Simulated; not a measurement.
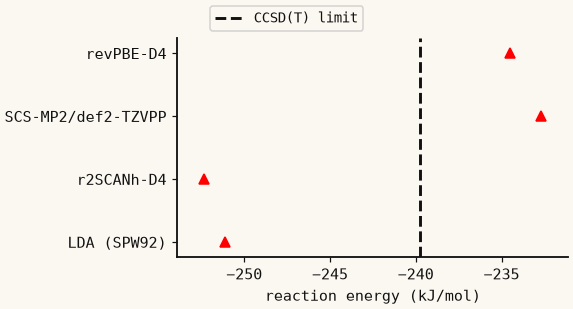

Electronic reaction energy of InBH₃F ([BH2][InH][F]) + CHBrFI (FC(Br)I) → InHIF ([F][InH][I]) + CH₃BBrF (BC(F)Br) (SMILES in brackets) at several levels (functionals in def2-TZVPP unless a basis is named), isolated molecules at PBE0-D4 triple-zeta geometries, minima by their frequencies, no zero-point or thermal terms. The line is frozen-core CCSD(T) at the basis limit (MP2 extrapolated from triple and quadruple zeta, plus CCSD(T) less MP2 in a smaller set). The distance of SCS-MP2/def2-TZVPP to the limit includes basis error. Core potentials past Kr.

> What do zero-point energy and temperature add?

Zero-point change 6.6 kJ/mol; at 298.15 K and 1 bar the CCSD(T) limit plus thermal terms gives an enthalpy of reaction of −234.4 and a free energy of −231.4 kJ/mol (harmonic PBE0-D4 modes, ideal gas).

> Which level comes closest to the line (CCSD(T) limit), and which misses most?

Closest revPBE-D4 (−234.5 kJ/mol), against −239.7 kJ/mol; farthest r2SCANh-D4 (−252.3 kJ/mol).

Known limits of this run: no scalar relativity up to krypton; outer-core shells are correlated without core-valence functions, which makes the correlated values less sure; spin-orbit coupling is left out, and with In and I it can shift these values.
